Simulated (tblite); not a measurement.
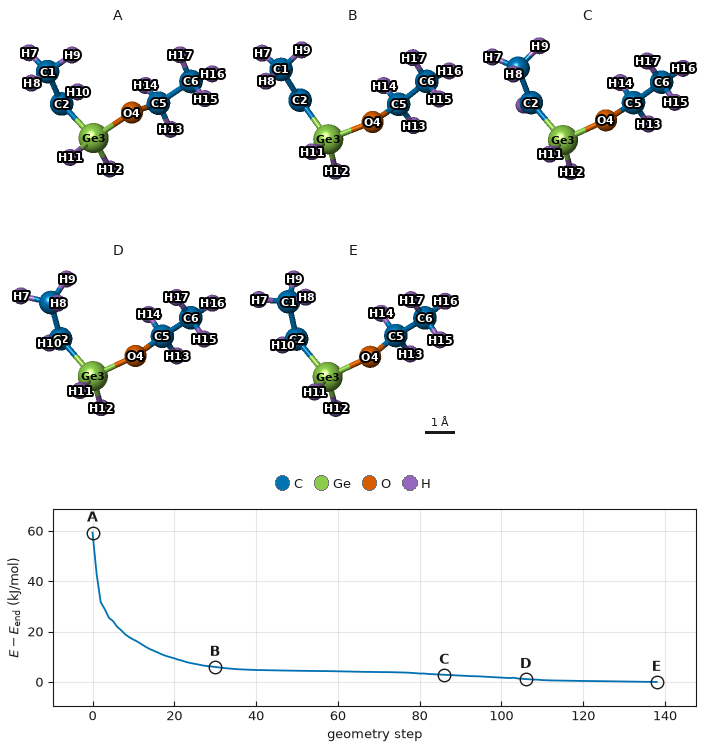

Frames of a relaxation of C4H11GeO (multiplicity 2), marked on the history of the run. The picture is a ball-and-stick view, seen face on.

The calculation used GFN2-xTB geometry optimisation, gas phase in tblite. 

Describe the path.

Answer. Over 138 geometry steps the energy falls by 59.3 kJ/mol. H8 moves most after the best rigid fit: 1.58 Å. By element the largest moves are H 1.58 Å, O 0.44 Å, C 0.33 Å, Ge 0.16 Å. Among the contacts that change: C1–C2 1.526 → 1.478 Å, Ge3–H11 1.547 → 1.500 Å, Ge3–O4 1.809 → 1.763 Å, Ge3–H12 1.557 → 1.514 Å. Bond angles that change, for instance: Ge3–O4–C5 107.8° → 125.9°, C1–C2–Ge3 111.1° → 123.5°, O4–Ge3–H11 108.4° → 96.8°. Among other motions, groups turn about Ge3–O4 by about 20°. From step 0 to 30: H10 moves most (0.56 Å), energy −53.3 kJ/mol. From step 30 to 86: H atoms move most (0.55 Å), energy −3.16 kJ/mol. From step 86 to 106: H8 moves most (0.54 Å), energy −1.68 kJ/mol. From step 106 to 138: H8 moves most (0.55 Å), energy −1.13 kJ/mol.

Cost: the GFN2-xTB geometry optimisation behind this (17 atoms in its input) needed 0.65 s of wall time on one thread of Arm Neoverse V2, with a peak memory of 0.18 GiB. The host was shared with other jobs, which can slow a run.
